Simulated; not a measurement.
## Fe(100) with 4 thermally displaced layers, 2x2: scattering by thermal displacements

How much do lattice vibrations at 300 K scatter the electrons of Fe? Layers with random displacements are laid between perfect leads, and the resistance is followed against their length.

Method: plane-wave DFT, PBE, PAW files, collinear spin; ballistic transport by layer matching (Landauer), zero bias; PAW set soft_1.

**1. Set-up**

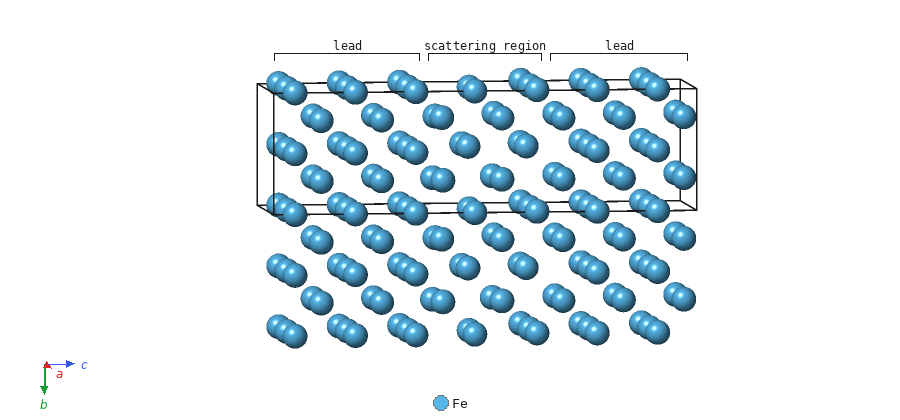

Start, viewed from the side, with the c axis across the page; iron blue. 1×2×1 cells are drawn. Some periodic images of atoms are drawn too.

The cell holds 56 atoms: 56 Fe. Cell: a = 5.733 Å, b = 5.733 Å, c = 20.066 Å, α = 90.0°, β = 90.0°, γ = 90.0°. It derives from Fe. Regions: lead, 40 atoms (40 Fe); scattering region, 16 atoms (16 Fe). The structure is stacked along c, and the current runs across the ab planes.

**2. With 4 displaced layers**

Each atom of 4 layers is moved at random, by amounts drawn from a normal law 0.0614 Å wide in each direction from the Debye model (470 K) at 300 K. The layers about the cell's end stay perfect and serve as the lead. Disorder leaves little or no symmetry, which makes such runs dear. Energies from -0.05 to 0.05 eV in steps of 0.05 eV are too few for the program's thermal sum, so it prints no conductance; for a metal the transmission near the Fermi level serves, at a fraction of the cost.

The input, input.yaml:

```yaml
crystal:
  lattice:
    - [5.733, 0.0, 0.0]
    - [0.0, 5.733, 0.0]
    - [0.0, 0.0, 20.0655]
  atoms:
    - { symbol: Fe, position: [0.0, 0.0, 0.0357142857], spin: 3.0 }
    - { symbol: Fe, position: [0.0, 0.5, 0.0357142857], spin: 3.0 }
    - { symbol: Fe, position: [0.5, 0.0, 0.0357142857], spin: 3.0 }
    - { symbol: Fe, position: [0.5, 0.5, 0.0357142857], spin: 3.0 }
    - { symbol: Fe, position: [0.25, 0.25, 0.1071428571], spin: 3.0 }
    - { symbol: Fe, position: [0.25, 0.75, 0.1071428571], spin: 3.0 }
    - { symbol: Fe, position: [0.75, 0.25, 0.1071428571], spin: 3.0 }
    - { symbol: Fe, position: [0.75, 0.75, 0.1071428571], spin: 3.0 }
    - { symbol: Fe, position: [0.0, 0.0, 0.1785714286], spin: 3.0 }
    - { symbol: Fe, position: [0.0, 0.5, 0.1785714286], spin: 3.0 }
    - { symbol: Fe, position: [0.5, 0.0, 0.1785714286], spin: 3.0 }
    - { symbol: Fe, position: [0.5, 0.5, 0.1785714286], spin: 3.0 }
    - { symbol: Fe, position: [0.25, 0.25, 0.25], spin: 3.0 }
    - { symbol: Fe, position: [0.25, 0.75, 0.25], spin: 3.0 }
    - { symbol: Fe, position: [0.75, 0.25, 0.25], spin: 3.0 }
    - { symbol: Fe, position: [0.75, 0.75, 0.25], spin: 3.0 }
    - { symbol: Fe, position: [0.0, 0.0, 0.3214285714], spin: 3.0 }
    - { symbol: Fe, position: [0.0, 0.5, 0.3214285714], spin: 3.0 }
    - { symbol: Fe, position: [0.5, 0.0, 0.3214285714], spin: 3.0 }
    - { symbol: Fe, position: [0.5, 0.5, 0.3214285714], spin: 3.0 }
    - { symbol: Fe, position: [0.2499268406, 0.2612110259, 0.395127787], spin: 3.0 }
    - { symbol: Fe, position: [0.2577583019, 0.7673476638, 0.3891658857], spin: 3.0 }
    - { symbol: Fe, position: [0.7432812129, 0.2358470732, 0.3925272191], spin: 3.0 }
    - { symbol: Fe, position: [0.7607032806, 0.7497647948, 0.394375461], spin: 3.0 }
    - { symbol: Fe, position: [0.9795231904, 0.0015760175, 0.4615087759], spin: 3.0 }
    - { symbol: Fe, position: [0.0190260135, 0.5095039447, 0.4671924949], spin: 3.0 }
    - { symbol: Fe, position: [0.4993799956, 0.0065677569, 0.4663000856], spin: 3.0 }
    - { symbol: Fe, position: [0.4963091985, 0.4946698977, 0.4639342954], spin: 3.0 }
    - { symbol: Fe, position: [0.2435116554, 0.2436307438, 0.5348466284], spin: 3.0 }
    - { symbol: Fe, position: [0.2421938896, 0.7582123746, 0.5308272837], spin: 3.0 }
    - { symbol: Fe, position: [0.7588257282, 0.2432960982, 0.5340426909], spin: 3.0 }
    - { symbol: Fe, position: [0.7355236062, 0.748454225, 0.5349559794], spin: 3.0 }
    - { symbol: Fe, position: [0.0020517421, 0.9942797918, 0.607429926], spin: 3.0 }
    - { symbol: Fe, position: [0.019500782, 0.5043830575, 0.6053862953], spin: 3.0 }
    - { symbol: Fe, position: [0.5102140275, 0.9986196988, 0.608961221], spin: 3.0 }
    - { symbol: Fe, position: [0.5065665262, 0.4958091325, 0.6012325761], spin: 3.0 }
    - { symbol: Fe, position: [0.25, 0.25, 0.6785714286], spin: 3.0 }
    - { symbol: Fe, position: [0.25, 0.75, 0.6785714286], spin: 3.0 }
    - { symbol: Fe, position: [0.75, 0.25, 0.6785714286], spin: 3.0 }
    - { symbol: Fe, position: [0.75, 0.75, 0.6785714286], spin: 3.0 }
    - { symbol: Fe, position: [0.0, 0.0, 0.75], spin: 3.0 }
    - { symbol: Fe, position: [0.0, 0.5, 0.75], spin: 3.0 }
    - { symbol: Fe, position: [0.5, 0.0, 0.75], spin: 3.0 }
    - { symbol: Fe, position: [0.5, 0.5, 0.75], spin: 3.0 }
    - { symbol: Fe, position: [0.25, 0.25, 0.8214285714], spin: 3.0 }
    - { symbol: Fe, position: [0.25, 0.75, 0.8214285714], spin: 3.0 }
    - { symbol: Fe, position: [0.75, 0.25, 0.8214285714], spin: 3.0 }
    - { symbol: Fe, position: [0.75, 0.75, 0.8214285714], spin: 3.0 }
    - { symbol: Fe, position: [0.0, 0.0, 0.8928571429], spin: 3.0 }
    - { symbol: Fe, position: [0.0, 0.5, 0.8928571429], spin: 3.0 }
    - { symbol: Fe, position: [0.5, 0.0, 0.8928571429], spin: 3.0 }
    - { symbol: Fe, position: [0.5, 0.5, 0.8928571429], spin: 3.0 }
    - { symbol: Fe, position: [0.25, 0.25, 0.9642857143], spin: 3.0 }
    - { symbol: Fe, position: [0.25, 0.75, 0.9642857143], spin: 3.0 }
    - { symbol: Fe, position: [0.75, 0.25, 0.9642857143], spin: 3.0 }
    - { symbol: Fe, position: [0.75, 0.75, 0.9642857143], spin: 3.0 }
magnetization:
  spin_polarized: true
kpoints:
  mp_grid: { grid: [4, 4, 1] }
hamiltonian:
  xc: pbe
  pseudopotentials: { kind: paw, paw: { folder: soft_1 } }
scf:
  occupations: { method: fermi_dirac, width: 0.1 }
output:
  transmission: { leads: [[0, 4]], kmesh: [8, 8], e_range: [-0.05, 0.05], de: 0.05 }
  write_potential: true
  write_density: true
  volumetric_format: npy
  elf: true
```

The run is started by

```
$ dft run input.yaml --threads 4 --pin off --max-ram 15360MiB --backend cpu --events-out ev --progress --plain --runs-dir out
```

Numbers of over 12 decimals in the logs are rounded to 6 here.

Output:

```text
Engine: dft, x86_64-unknown-linux-gnu
Pseudopotentials: kind: paw
Pseudopotential: Fe, paw, valence charge 16, recommended cutoff 420 eV (normal), soft_1/Fe.paw
Functional definition: PBE
  parameter kappa = 0.804
  parameter beta = 0.066725
  exchange = pbe_x(kappa = kappa, mu = beta*pi^2/3)
  correlation = pbe_c(beta = beta)
Crystal: 56 atoms, lattice volume = 659.499 Å³
Basis set: ecut = 420 eV, 12983 PW (Γ)
Bands: 639, of which v1, the nominal top of the filled ones, is band 448 counted from 1 (447 counted from 0)
Symmetry: 1 space group operations
Space group: P1 (ITA 1), of the structure as read, at distance tolerance 8.7e-5 Å
Magnetic group: BNS 1.1 (UNI 1), of the structure as read, at distance tolerance 8.7e-5 Å
k-points: 10 of 16 (time reversal used)
Non-local potential: Fe, projectors of the file, l = 0: 3, l = 1: 2, l = 2: 3, l = 3: 1
PAW form: soft (Blöchl's): semilocal exchange-correlation on the pseudo side does not see the compensation charge
PAW one-centre angular grid: Fe, 590 points (default); XC on 64 Gauss nodes
Initial density: superposition of atomic densities (chi_scale 0.1, normalization cell)
Starting moments: Σ|m| = 168 μB on 56 of 56 sites
Initial wavefunctions: pseudopotential atomic-orbital guess
Functional: x = pbe(κ = 0.804, μ = 0.219515), c = pbe(β = 0.066725)
SCF iter   1: F=—  HF=-250908.440816 eV  |F-HF|=—  |Δ(HF+E_count)|=         —  Δρ=1.17e-1 (↑1.17e-1 ↓4.47e-2)  dr2=6.69e1  dr2_m=2.63e1  M=119.901 μB ∫|m|=122.179 μB  β_m=0.30  ethr=3.10e-3  ⟨swp⟩=5.0  Hψ=41683  notcnv=0  defer=418
Mixer restart at iter 1: flushing history
preconditioner: auto → Kerker (q_TF=auto, 2.871 Å⁻¹)  [metal: Δε(μ)=0.002 eV  Ē_g=7.962 eV  σ=0.100 eV  W_gap=0.01  n_scr=262 (ndim 8)  ℏωp=30.6 eV  f_vac=0.000  D(μ)=54.98/eV (n_scr^D=644)]
spin=Collinear: Kerker preconditioning applied to the charge; magnetization (m = ρ↑ − ρ↓) channel mixes plain (no charge-response kernel on spin).
SCF iter   2: F=—  HF=-250880.540777 eV  |F-HF|=—  |Δ(HF+E_count)|=    2.79e1  Δρ=4.18e-2 (↑4.18e-2 ↓2.77e-2)  dr2=7.29e0  dr2_m=5.58e0  M=125.787 μB ∫|m|=129.265 μB  β_m=0.38  ethr=3.10e-3  ⟨swp⟩=2.5  Hψ=20604  notcnv=0  defer=1922
SCF iter   3: F=—  HF=-250892.086533 eV  |F-HF|=—  |Δ(HF+E_count)|=    1.15e1  Δρ=1.57e-2 (↑1.16e-2 ↓1.57e-2)  dr2=3.93e-1  dr2_m=9.52e-1  M=126.418 μB ∫|m|=131.405 μB  β_m=0.57  ethr=8.13e-4  ⟨swp⟩=2.0  Hψ=15022  notcnv=0  defer=1930
SCF iter   4: F=—  HF=-250905.486291 eV  |F-HF|=—  |Δ(HF+E_count)|=    1.34e1  Δρ=8.08e-3 (↑8.08e-3 ↓7.03e-3)  dr2=1.04e0  dr2_m=4.09e-2  M=125.014 μB ∫|m|=131.710 μB  β_m=0.79  ethr=4.38e-5  ⟨swp⟩=2.5  Hψ=23867  notcnv=0  defer=1938
SCF iter   5: F=—  HF=-250907.100527 eV  |F-HF|=—  |Δ(HF+E_count)|=    1.61e0  Δρ=5.47e-3 (↑5.47e-3 ↓1.96e-3)  dr2=2.27e-1  dr2_m=4.51e-2  M=123.223 μB ∫|m|=130.489 μB  β_m=0.77  ethr=4.38e-5  ⟨swp⟩=2.0  Hψ=23988  notcnv=0  defer=1934
SCF iter   6: F=—  HF=-250907.088138 eV  |F-HF|=—  |Δ(HF+E_count)|=   1.24e-2  Δρ=3.90e-3 (↑3.90e-3 ↓8.91e-4)  dr2=8.40e-2  dr2_m=2.02e-2  M=123.084 μB ∫|m|=130.426 μB  β_m=0.72  ethr=2.53e-5  ⟨swp⟩=2.0  Hψ=23639  notcnv=0  defer=1946
SCF iter   7: F=—  HF=-250907.076175 eV  |F-HF|=—  |Δ(HF+E_count)|=   1.20e-2  Δρ=6.46e-4 (↑6.46e-4 ↓3.09e-4)  dr2=3.44e-3  dr2_m=6.88e-4  M=123.255 μB ∫|m|=130.603 μB  β_m=0.81  ethr=9.38e-6  ⟨swp⟩=2.0  Hψ=18156  notcnv=0  defer=1944
SCF iter   8: F=—  HF=-250907.076118 eV  |F-HF|=—  |Δ(HF+E_count)|=   5.65e-5  Δρ=3.89e-4 (↑3.89e-4 ↓2.60e-4)  dr2=2.92e-3  dr2_m=9.82e-5  M=123.259 μB ∫|m|=130.612 μB  β_m=0.66  ethr=3.84e-7  ⟨swp⟩=2.0  Hψ=21423  notcnv=0  defer=1944
SCF iter   9: F=—  HF=-250907.075812 eV  |F-HF|=—  |Δ(HF+E_count)|=   3.06e-4  Δρ=1.15e-4 (↑1.15e-4 ↓6.14e-5)  dr2=2.27e-4  dr2_m=2.26e-5  M=123.251 μB ∫|m|=130.607 μB  β_m=0.77  ethr=3.26e-7  ⟨swp⟩=2.0  Hψ=16794  notcnv=0  defer=1944
SCF iter  10: F=—  HF=-250907.075836 eV  |F-HF|=—  |Δ(HF+E_count)|=   2.40e-5  Δρ=7.52e-5 (↑7.52e-5 ↓3.78e-5)  dr2=1.10e-4  dr2_m=3.43e-6  M=123.238 μB ∫|m|=130.595 μB  β_m=0.71  ethr=2.53e-8  ⟨swp⟩=2.0  Hψ=16630  notcnv=0  defer=1944
SCF iter  11: F=—  HF=-250907.075835 eV  |F-HF|=—  |Δ(HF+E_count)|=   1.04e-6  Δρ=5.41e-5 (↑5.41e-5 ↓2.53e-5)  dr2=7.72e-5  dr2_m=2.57e-6  M=123.240 μB ∫|m|=130.596 μB  β_m=0.77  ethr=1.23e-8  ⟨swp⟩=1.6  Hψ=16104  notcnv=0  defer=1944
SCF iter  12: F=—  HF=-250907.075836 eV  |F-HF|=—  |Δ(HF+E_count)|=   7.04e-7  Δρ=2.86e-5 (↑2.86e-5 ↓8.67e-6)  dr2=3.13e-5  dr2_m=8.87e-7  M=123.240 μB ∫|m|=130.596 μB  β_m=0.68  ethr=8.62e-9  ⟨swp⟩=1.0  Hψ=12780  notcnv=0  defer=1944
SCF iter  13: F=—  HF=-250907.075835 eV  |F-HF|=—  |Δ(HF+E_count)|=   6.20e-7  Δρ=8.83e-6 (↑8.83e-6 ↓4.78e-6)  dr2=1.34e-6  dr2_m=9.14e-8  M=123.240 μB ∫|m|=130.595 μB  β_m=0.60  ethr=3.50e-9  ⟨swp⟩=1.0  Hψ=12780  notcnv=0  defer=1944
SCF iter  14: F=—  HF=-250907.075835 eV  |F-HF|=—  |Δ(HF+E_count)|=   6.50e-8  Δρ=5.48e-6 (↑5.48e-6 ↓3.13e-6)  dr2=4.88e-7  dr2_m=3.10e-8  M=123.240 μB ∫|m|=130.596 μB  β_m=0.55  ethr=1.50e-10  ⟨swp⟩=2.0  Hψ=16704  notcnv=0  defer=1944
SCF iter  15: F=—  HF=-250907.075835 eV  |F-HF|=—  |Δ(HF+E_count)|=   1.69e-8  Δρ=2.15e-6 (↑2.15e-6 ↓1.15e-6)  dr2=3.93e-8  dr2_m=3.74e-9  M=123.240 μB ∫|m|=130.596 μB  β_m=0.57  ethr=5.44e-11  ⟨swp⟩=2.1  Hψ=15607  notcnv=0  defer=1944
SCF iter  16: F=—  HF=-250907.075835 eV  |F-HF|=—  |Δ(HF+E_count)|=   4.86e-9  Δρ=2.38e-6 (↑2.38e-6 ↓1.60e-6)  dr2=4.84e-7  dr2_m=2.44e-9  M=123.240 μB ∫|m|=130.596 μB  β_m=0.65  ethr=4.38e-12  ⟨swp⟩=2.0  Hψ=16698  notcnv=0  defer=1944
SCF iter  17: F=—  HF=-250907.075835 eV  |F-HF|=—  |Δ(HF+E_count)|=   3.73e-9  Δρ=1.30e-6 (↑1.30e-6 ↓9.94e-7)  dr2=1.55e-7  dr2_m=8.44e-10  M=123.240 μB ∫|m|=130.596 μB  β_m=0.57  ethr=4.38e-12  ⟨swp⟩=1.0  Hψ=12780  notcnv=0  defer=1944
SCF iter  18: F=-250907.075835 eV  HF=-250907.075835 eV  |F-HF|=2.50e-8  |Δ(HF+E_count)|=   1.60e-9  Δρ=5.35e-7 (↑5.35e-7 ↓3.61e-7)  dr2=2.53e-8  dr2_m=1.17e-10  M=123.240 μB ∫|m|=130.596 μB  ethr=4.38e-12  ⟨swp⟩=8.3  Hψ=44903  notcnv=0
SCF 1 converged in 18 iterations: F = -250907.075835 eV  dr2 = 2.53e-8
  greatest PAW one-centre occupation: 1.001 electrons in one spin orbital (limit 2), on the Fe atom at site 35 (counted from 0), in its partial waves of l = 1
transmission: 177 of 1768 steps passed
transmission: 360 of 1768 steps passed
[...]
transmission: 1768 of 1768 steps passed
some or all of what a close reads of its open shells is tried by no SCF: some or all of their fillings by name were not asked, since the model of its bands would take too long in so large a cell. Whether a lower state lies along it is not known (a run that goes on reads the state that it goes on from)
SCF converged after 18 iterations
Magnetization: 123.2403 μB (509.6201 up, 386.3799 down)
Absolute magnetization: 130.6052 μB (∫|ρ↑−ρ↓|, with the PAW one-centre terms)
Spin contamination: 2.2973 ħ² per cell (⟨S²⟩ above its minimum at these occupations)
Per-site moments (μB) at R_I (Å): [(2.260498, 1.024016), (2.259823, 1.024016), (2.259083, 1.024016), (2.259779, 1.024016), (2.258907, 1.024016), (2.263052, 1.024016), (2.259571, 1.024016), (2.259004, 1.024016), (2.257997, 1.024016), (2.265243, 1.024016), (2.253566, 1.024016), (2.266272, 1.024016), (2.264531, 1.024016), (2.272271, 1.024016), (2.261939, 1.024016), (2.265555, 1.024016), (2.220911, 0.994294), (2.309434,  [...]
Free energy (F): -250907.075835 eV
Harris-Foulkes:  -250907.075835 eV  (|F-HF|=2.50e-8)
Internal energy: -250905.299276 eV  (E = F + TS)
E sigma→0 (E₀):  -250906.187556 eV
Entropy (-TS):   -1.776558 eV (-31.724 meV/atom)
Fermi energy:    17.627121 eV
--- Per-component energies (eV) ---
  E_band       = -12610.992429
  E_kinetic    = 18463.475078
  E_local      = -120935.590648  (includes V_loc(G=0)·N_el)
  E_nonlocal   = 16202.965510
  E_hartree    = 49895.424229
  E_xc         = -6181.616882
  E_vxc        = -7939.655035  (∫ρ·V_xc dr)
  E_paw        = -77377.057303  (= ΣΔE_a)
  E_vpaw       = -18192.979939  (= ΣTr[D̂ρ^β])
  E_aug_tail   = -0.059067  (compensation charges beyond the density's cutoff)
  E_ewald      = -130972.840194
  E_smearing   = -1.776558  (= −TS)
  E_closure    = -0.000000  (closes the sum)
  Σ components = -250907.075835   (vs F -250907.075835, Δ=0.00e0)
--- Band table (eV; the first three rows and the last of 20) ---
  k-point 0 ↑: bands = [... 444 lower, 16.6852, 16.6963, 16.7023, 16.7079, 16.7129, 16.7170, 16.7203, 16.7209, ... 187 higher]
  k-point 1 ↑: bands = [... 444 lower, 16.6391, 16.6552, 16.6591, 16.6778, 16.6797, 16.6848, 16.6939, 16.7262, ... 187 higher]
  k-point 2 ↑: bands = [... 444 lower, 16.6455, 16.6511, 16.6570, 16.6619, 16.6645, 16.6691, 16.6700, 16.6735, ... 187 higher]
  k-point 9 ↓: bands = [... 444 lower, 19.1491, 19.1620, 19.1679, 19.1757, 19.1787, 19.1834, 19.1981, 19.2126, ... 187 higher]
--- Transmission ---
  basis      : 293 plane waves across, 26 finite elements along
  points     : 34, standing for a mesh of 8 x 8
  energies   : 3 from -0.050000 to 0.050000 eV about the Fermi level, 0.050000 eV apart; the leads are filled to 0.000000 eV, and channels, transmission and decay are at 0.000000 eV
  crystal 0  : Fe8, at the sites [0, 4], period 2.8665 Å, over 14.33 Å; its Hamiltonian steps by up to 41.8 meV: too much for a lead, lay more layers or, if its atoms are ordered, name the step of that order
    offset         : up to 0.0000 Å between an atom of the period and one for which it stands
    channels       : 7.968750e0 up, 3.531250e0 down
    conductance    : none, the energies end too early or step too widely for 300 K: set another output.transmission.e_range or a lower de, or, where they end at an eighth of basis.ecutwfc, a higher one
    slowest decay  : 0.0198 /Å at (0.5000, 0.5000)
  junction   : crystal 0 to crystal 0, 0.00 to 17.20 Å
    transmission   : 7.161072e0 up, 3.183464e0 down
    conductance    : none, the energies end too early or step too widely for 300 K: set another output.transmission.e_range or a lower de, or, where they end at an eighth of basis.ecutwfc, a higher one
```

Elapsed: 27 min, on 4 threads of Intel Xeon Platinum 8259CL at 2.50GHz (Skylake/Cascade Lake), shared host; peak memory 7.5 GiB; 1.6 h of CPU time.

This step gave:

```yaml
free_energy: -250907.0758 eV
energy_at_zero_smearing: -250906.1876 eV
fermi_energy: 17.63 eV
magnetization: 123.2 μB
absolute_magnetization: 130.6 μB
cell_area: 32.87 Å²
transmission_spin_up: 7.161
transmission_spin_down: 3.183
open_channels_spin_up: 7.969
open_channels_spin_down: 3.531
step_of_the_lead_s_potential: 41.8 meV
```

Per spin. Table of transmission, zone mean by energy, zero at the Fermi level:

```csv
energy (eV),T up,T down
-0.0500,7.05,3.35
0.0000,7.16,3.18
0.0500,6.90,3.09
```

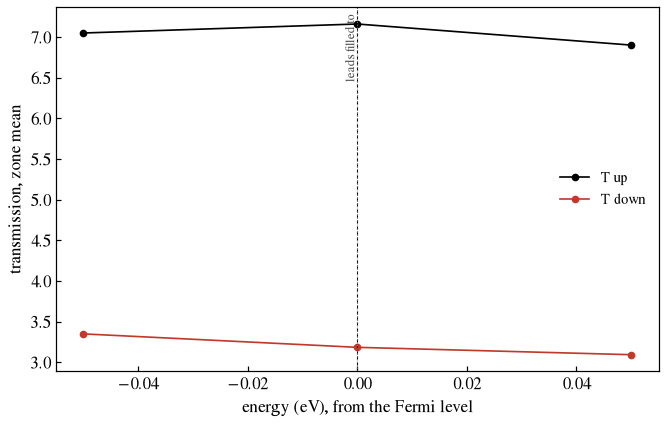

Transmission, zone mean, plotted against energy.

Per spin. Table of open channels, zone mean by energy, zero at the Fermi level:

| energy (eV) | lead up | lead down |
| --- | --- | --- |
| -0.0500 | 7.91 | 3.72 |
| 0.0000 | 7.97 | 3.53 |
| 0.0500 | 7.72 | 3.5 |

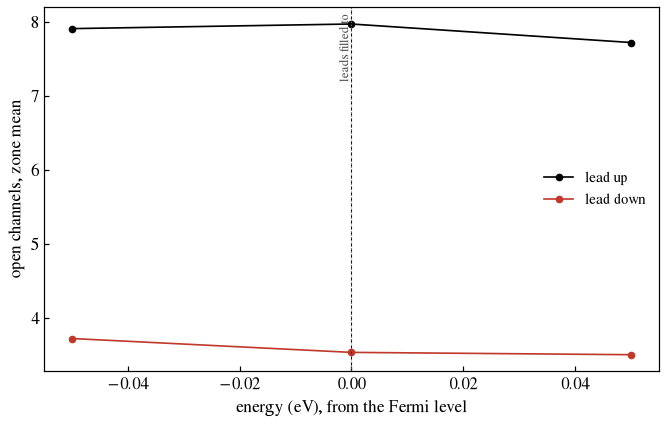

Open channels, zone mean against energy.

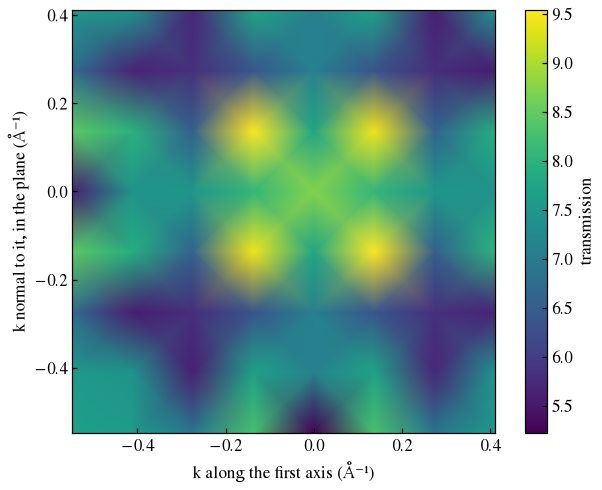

Transmission over k1 and k2. At 0.0000 eV from the Fermi level, spin up.

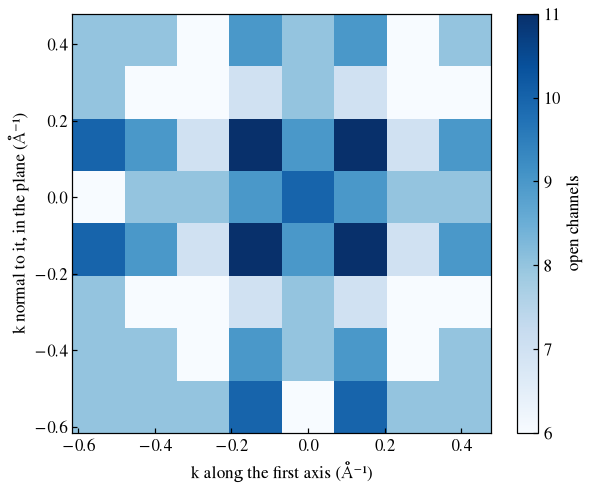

Open channels over k1 and k2. At 0.0000 eV from the Fermi level, spin up.

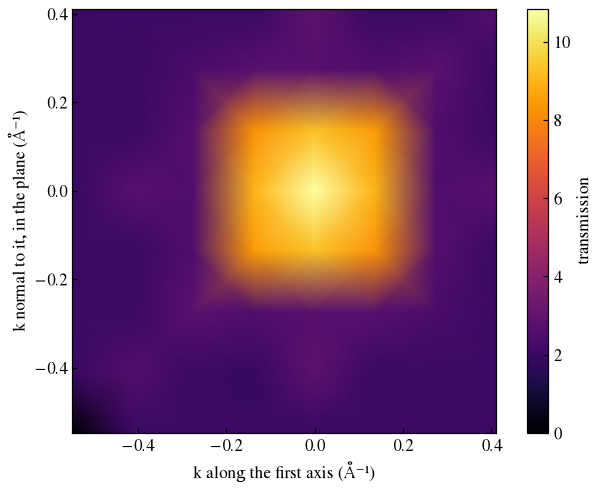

Transmission over k1 and k2. At 0.0000 eV from the Fermi level, spin down.

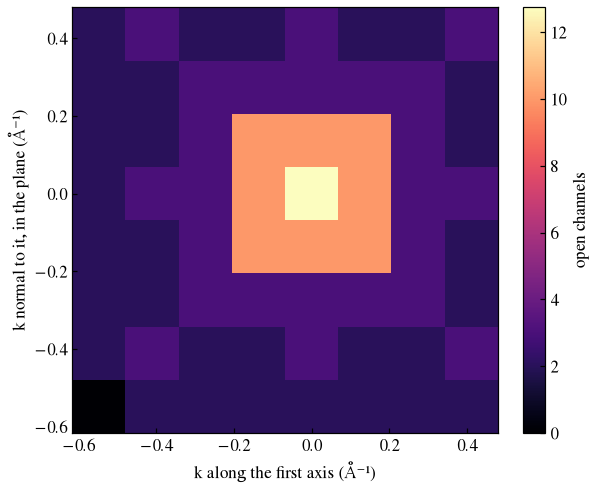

Open channels over k1 and k2. At 0.0000 eV from the Fermi level, spin down.

(Part 1 of 3 ends here.)

[Logs are printed without paths, hosts, clocks, repeated set-up lines and the standing remarks that a program may print on its own settings, such as how far it seeks lower states.]

[Hosts, paths, dates, database ids (printed as entryN), source tags and the programs' standing remarks are cut or masked in the printed files.]
